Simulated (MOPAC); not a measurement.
# GeH₂Br (charge +1): geometry relaxation

The run: geometry relaxation of GeH₂Br, charge +1. Method and program: PM6-D3, closed shell, dispersion D3 (MOPAC 23.2.5).

The geometry was optimised with PM6-D3.

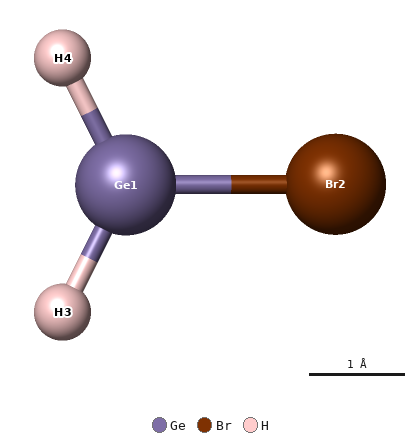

Figure 1. The structure as given in the input (ball-and-stick view, seen on its broad side; atoms are numbered from 1 in the order of the input). Sticks mark near contacts. Bond lengths as drawn: Br–Ge 2.22 Å and Ge–H 1.50 Å.

## Summary

```tsv
quantity	value
outcome	converged
total energy	−12.019492 hartree
dispersion energy	−0.000733 hartree
heat of formation	198.32 kcal/mol
basis functions	15
largest force	0.001 eV/Å
HOMO	−15.90 eV
LUMO	−7.72 eV
hardware	1 thread of AMD EPYC (Zen 3), 16 GiB of memory available, shared host
peak memory	0.082 GiB
```

## Notes

MOPAC's energies along a path are heats of formation.

## Input (brgeh2.mop)
```
CYCLES=300 GNORM=0.05 DISP CHARGE=1 PM6-D3 AUX(PRECISION=6) T=10M THREADS=1


Ge     0.008817 1    -0.274849 1    -0.238277 1
Br     1.026304 1     0.259945 1     1.655495 1
H     -1.273064 1    -1.036660 1    -0.115655 1
H      0.677304 1     0.164374 1    -1.502722 1
```

Command:
```bash
mopac brgeh2.mop
```

## Log
```
MOPAC v23.2.5
PM6-D3 CALCULATION RESULTS

 *  PM6-D3     - CORRECT DISPERSION USING D3 METHOD
 *
 *
 *
 *                 CHARGE ON SYSTEM = +1
 *
 *
 *
 *  THREADS=1  - MULTI-THREADING NOT USED
 *  CYCLES=    - DO A MAXIMUM OF 300 STEPS
 *  GNORM      - EXIT WHEN GRADIENT NORM DROPS BELOW 0.050
 *  AUX        - OUTPUT AUXILIARY INFORMATION
 *  DISP       - PRINT DISPERSION AND HYDROGEN BOND ENERGIES
CYCLES=300 GNORM=0.05 DISP CHARGE=1 PM6-D3 AUX(PRECISION=6) T=10M THREADS=1

   ATOM   CHEMICAL          X               Y               Z
  NUMBER   SYMBOL      (ANGSTROMS)     (ANGSTROMS)     (ANGSTROMS)

     1      Ge          0.00881700  *  -0.27484900  *  -0.23827700  *
     2      Br          1.02630400  *   0.25994500  *   1.65549500  *
     3       H         -1.27306400  *  -1.03666000  *  -0.11565500  *
     4       H          0.67730400  *   0.16437400  *  -1.50272200  *

          CARTESIAN COORDINATES

    NO.       ATOM           X           Y           Z

     1        Ge          0.0088     -0.2748     -0.2383
     2        Br          1.0263      0.2599      1.6555
     3         H         -1.2731     -1.0367     -0.1157
     4         H          0.6773      0.1644     -1.5027

           Empirical Formula: H2 Ge Br  =     4 atoms

      MOLECULAR POINT GROUP   :   C2v

      RHF CALCULATION, NO. OF DOUBLY OCCUPIED LEVELS = 6

          Geometry optimization using EF

          DIAGONAL MATRIX USED AS START HESSIAN
```

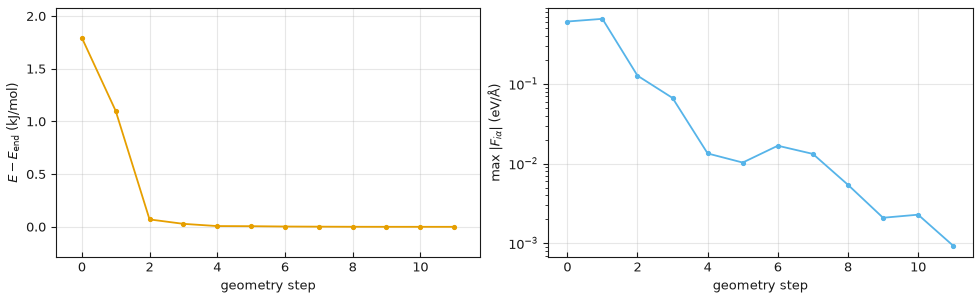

Figure 2. Progress of the relaxation, step by step (steps are counted from 0).

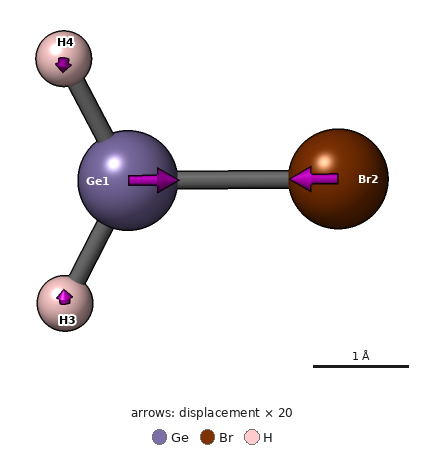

Figure 3. The starting structure with the displacements as pink arrows, magnified 20 times (ball-and-stick view, seen at a tilt). The two geometries are laid on each other by the best rigid fit. Ge1 moves most after the best rigid fit: 0.028 Å. Largest moves by element: Ge 0.028 Å, Br 0.026 Å, H 0.008 Å. Distances before and after: Ge1–Br2 2.215 → 2.161 Å, Ge1–H3 1.496 → 1.502 Å. Among the angles that change: H3–Ge1–H4 127.0° → 124.8°. Over 11 geometry steps the energy falls by 1.79 kJ/mol. Largest force component: 0.61 eV/Å at the start, 0.00093 eV/Å at the end. (Atoms are counted from 1 in the order of the input.)

```
 CYCLE:     1 TIME:   0.008 TIME LEFT: 10.00M  GRAD.:    22.323 HEAT:  198.7450
 CYCLE:     2 TIME:   0.008 TIME LEFT: 10.00M  GRAD.:    20.845 HEAT:  198.5790
 CYCLE:     3 TIME:   0.000 TIME LEFT: 10.00M  GRAD.:     5.263 HEAT:  198.3329
 CYCLE:     4 TIME:   0.008 TIME LEFT: 10.00M  GRAD.:     2.768 HEAT:  198.3228
 CYCLE:     5 TIME:   0.000 TIME LEFT: 10.00M  GRAD.:     0.603 HEAT:  198.3178
 CYCLE:     6 TIME:   0.008 TIME LEFT: 10.00M  GRAD.:     0.472 HEAT:  198.3175
 CYCLE:     7 TIME:   0.000 TIME LEFT: 10.00M  GRAD.:     0.674 HEAT:  198.3168
 CYCLE:     8 TIME:   0.008 TIME LEFT: 10.00M  GRAD.:     0.505 HEAT:  198.3164
 CYCLE:     9 TIME:   0.000 TIME LEFT: 10.00M  GRAD.:     0.237 HEAT:  198.3162
 CYCLE:    10 TIME:   0.008 TIME LEFT: 10.00M  GRAD.:     0.095 HEAT:  198.3161
 CYCLE:    11 TIME:   0.000 TIME LEFT: 10.00M  GRAD.:     0.086 HEAT:  198.3161
 CYCLE:    12 TIME:   0.008 TIME LEFT: 10.00M  GRAD.:     0.043 HEAT:  198.3161

     GRADIENT =  0.04265 IS LESS THAN CUTOFF =  0.05000

 -------------------------------------------------------------------------------
 CYCLES=300 GNORM=0.05 DISP CHARGE=1 PM6-D3 AUX(PRECISION=6) T=10M THREADS=1

     GEOMETRY OPTIMISED USING EIGENVECTOR FOLLOWING (EF).
     SCF FIELD WAS ACHIEVED

                              PM6-D3 CALCULATION

          FINAL HEAT OF FORMATION =        198.31606 KCAL/MOL =     829.75440 KJ/MOL

          TOTAL ENERGY            =      -7542.34489 KCAL/MOL = ELECTRONIC ENERGY + CORE-CORE REPULSION
          ENERGY OF ATOMS         =       7741.12101 KCAL/MOL
                              SUM =        198.77612 KCAL/MOL
          DISPERSION ENERGY       =         -0.46006 KCAL/MOL
                              SUM =        198.31606 KCAL/MOL = FINAL HEAT OF FORMATION

          TOTAL ENERGY            =       -327.06703 EV
          ELECTRONIC ENERGY       =       -597.64331 EV
          CORE-CORE REPULSION     =        270.57628 EV
          COSMO AREA              =        101.07 SQUARE ANGSTROMS
          COSMO VOLUME            =         88.94 CUBIC ANGSTROMS

          GRADIENT NORM           =          0.04265          =       0.02133 PER ATOM
          IONIZATION POTENTIAL    =         15.895593 EV
          HOMO LUMO ENERGIES (EV) =        -15.896 -7.723
          NO. OF FILLED LEVELS    =          6
          MOLECULAR WEIGHT        =        154.5098         POINT GROUP:  C2v

          MOLECULAR DIMENSIONS (Angstroms)

            Atom       Atom       Distance
            H     3   Br     2     3.15217
            H     4    H     3     2.41284
           Ge     1   Br     2     0.00018

          SCF CALCULATIONS        =         13

          WALL-CLOCK TIME         =      0.062 SECONDS
          COMPUTATION TIME        =      0.044 SECONDS

   ATOM   CHEMICAL          X               Y               Z
  NUMBER   SYMBOL      (ANGSTROMS)     (ANGSTROMS)     (ANGSTROMS)

     1      Ge          0.02150140  *  -0.26814769  *  -0.21461963  *
     2      Br          1.01424081  *   0.25359819  *   1.63304668  *
     3       H         -1.26739138  *  -1.03327469  *  -0.12031150  *
     4       H          0.67139322  *   0.16062866  *  -1.49895888  *

                             CARTESIAN COORDINATES

   1   Ge        0.021501402    -0.268147695    -0.214619628
   2   Br        1.014240808     0.253598191     1.633046681
   3    H       -1.267391376    -1.033274688    -0.120311498
   4    H        0.671393220     0.160628656    -1.498958875

           Empirical Formula: H2 Ge Br  =     4 atoms

      MOLECULAR POINT GROUP   :   C2v

                  EIGENVALUES
 -31.91767 -25.12949 -18.88071 -17.83914 -16.69640 -15.89559  -7.72251  -6.23801
  -3.36302  -2.89308 106.48693 106.50022 106.58189 107.10512 107.11168

              NET ATOMIC CHARGES AND DIPOLE CONTRIBUTIONS

  ATOM NO.   TYPE          CHARGE      No. of ELECS.   s-Pop       p-Pop       d-Pop
    1         Ge           0.857473        3.1425     1.24273     1.89980
    2         Br           0.013735        6.9863     1.97029     5.01048     0.00550
    3          H           0.064394        0.9356     0.93561
    4          H           0.064397        0.9356     0.93560
 DIPOLE           X         Y         Z       TOTAL
 POINT-CHG.    -2.578    -1.355    -4.798     5.613
 HYBRID         0.404     0.213     0.753     0.880
 SUM           -2.174    -1.142    -4.046     4.733

          ATOMIC ORBITAL ELECTRON POPULATIONS

     Atom    s        px        py        pz      x^2-y^2     xz        z^2       yz        xy
    1 Ge   1.24273   0.71410   0.39615   0.78956
    2 Br   1.97029   1.77538   1.78955   1.44554   0.00025   0.00199   0.00200   0.00090   0.00036
    3  H   0.93561
    4  H   0.93560

 *                    *
 * JOB ENDED NORMALLY *
 *                    *

 TOTAL JOB TIME:             0.07 SECONDS

 == MOPAC DONE ==
```

## Trajectory as extended XYZ (Å, eV, eV/Å), 12 frames, from step=0 to step=11
```
4
Properties=species:S:1:pos:R:3:forces:R:3 step=0 energy=8.61840
Ge    0.0088   -0.2748   -0.2383    0.3268   0.1712   0.6090
Br    1.0263    0.2599    1.6555   -0.2992  -0.1572  -0.5569
H    -1.2731   -1.0367   -0.1157   -0.0453  -0.0263  -0.0032
H     0.6773    0.1644   -1.5027    0.0177   0.0123  -0.0489
4
Properties=species:S:1:pos:R:3:forces:R:3 step=1 energy=8.61120
Ge    0.0270   -0.2650   -0.1995   -0.1827  -0.0922  -0.6580
Br    1.0085    0.2506    1.6205    0.1749   0.0930   0.3411
H    -1.2731   -1.0375   -0.1286    0.1767   0.1075  -0.0049
H     0.6807    0.1653   -1.5074   -0.1689  -0.1082   0.3218
4
Properties=species:S:1:pos:R:3:forces:R:3 step=2 energy=8.60053
Ge    0.0205   -0.2686   -0.2151   -0.0937  -0.0633   0.1231
Br    1.0150    0.2540    1.6324   -0.0095  -0.0050   0.0085
H    -1.2711   -1.0359   -0.1224    0.0586   0.0363  -0.0044
H     0.6770    0.1630   -1.4870    0.0445   0.0320  -0.1272
4
Properties=species:S:1:pos:R:3:forces:R:3 step=3 energy=8.60009
Ge    0.0194   -0.2694   -0.2156    0.0667   0.0400  -0.0135
Br    1.0158    0.2545    1.6343   -0.0308  -0.0168  -0.0434
H    -1.2695   -1.0341   -0.1242    0.0019   0.0011   0.0018
H     0.6778    0.1646   -1.4980   -0.0378  -0.0244   0.0551
4
Properties=species:S:1:pos:R:3:forces:R:3 step=4 energy=8.59987
Ge    0.0204   -0.2689   -0.2141    0.0073   0.0039  -0.0081
Br    1.0149    0.2540    1.6325   -0.0064  -0.0039   0.0058
H    -1.2693   -1.0342   -0.1240    0.0125   0.0078   0.0008
H     0.6773    0.1640   -1.4943   -0.0134  -0.0078   0.0014
4
Properties=species:S:1:pos:R:3:forces:R:3 step=5 energy=8.59986
Ge    0.0204   -0.2688   -0.2142    0.0090   0.0048  -0.0038
Br    1.0148    0.2540    1.6325   -0.0057  -0.0034   0.0061
H    -1.2689   -1.0340   -0.1237    0.0069   0.0044   0.0011
H     0.6769    0.1638   -1.4943   -0.0103  -0.0058  -0.0034
4
Properties=species:S:1:pos:R:3:forces:R:3 step=6 energy=8.59983
Ge    0.0209   -0.2685   -0.2144    0.0168   0.0084   0.0037
Br    1.0145    0.2537    1.6326   -0.0005  -0.0002   0.0071
H    -1.2672   -1.0332   -0.1215   -0.0151  -0.0083   0.0010
H     0.6743    0.1622   -1.4959   -0.0011   0.0002  -0.0118
4
Properties=species:S:1:pos:R:3:forces:R:3 step=7 energy=8.59981
Ge    0.0211   -0.2683   -0.2145    0.0132   0.0057   0.0026
Br    1.0144    0.2537    1.6327   -0.0001   0.0002   0.0052
H    -1.2671   -1.0333   -0.1207   -0.0117  -0.0060   0.0002
H     0.6736    0.1617   -1.4968   -0.0015   0.0001  -0.0080
4
Properties=species:S:1:pos:R:3:forces:R:3 step=8 energy=8.59980
Ge    0.0217   -0.2679   -0.2148   -0.0024  -0.0054  -0.0011
Br    1.0141    0.2535    1.6331    0.0013   0.0018  -0.0013
H    -1.2670   -1.0337   -0.1184    0.0037   0.0039  -0.0024
H     0.6711    0.1599   -1.5000   -0.0025  -0.0002   0.0047
4
Properties=species:S:1:pos:R:3:forces:R:3 step=9 energy=8.59980
Ge    0.0215   -0.2680   -0.2147    0.0021  -0.0019   0.0002
Br    1.0142    0.2535    1.6330    0.0007   0.0011   0.0007
H    -1.2671   -1.0336   -0.1193   -0.0010   0.0007  -0.0013
H     0.6718    0.1605   -1.4990   -0.0017   0.0001   0.0004
4
Properties=species:S:1:pos:R:3:forces:R:3 step=10 energy=8.59980
Ge    0.0215   -0.2681   -0.2147    0.0023  -0.0015   0.0002
Br    1.0142    0.2535    1.6330    0.0005   0.0009   0.0007
H    -1.2672   -1.0335   -0.1195   -0.0012   0.0005  -0.0009
H     0.6718    0.1605   -1.4989   -0.0015   0.0001   0.0001
4
Properties=species:S:1:pos:R:3:forces:R:3 step=11 energy=8.59980
Ge    0.0215   -0.2681   -0.2146    0.0009  -0.0006   0.0001
Br    1.0142    0.2536    1.6330   -0.0002   0.0001  -0.0002
H    -1.2674   -1.0333   -0.1203   -0.0009   0.0000   0.0008
H     0.6714    0.1606   -1.4990    0.0002   0.0005  -0.0006
```

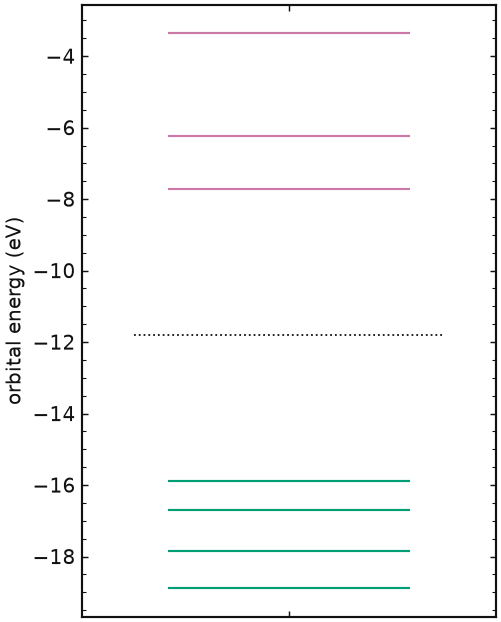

Figure 4. Orbital energies near the frontier; the dotted line parts filled from empty levels, and levels within 0.02 eV of each other stand side by side. Highest filled −15.90 eV, lowest empty −7.72 eV, 8.18 eV apart.
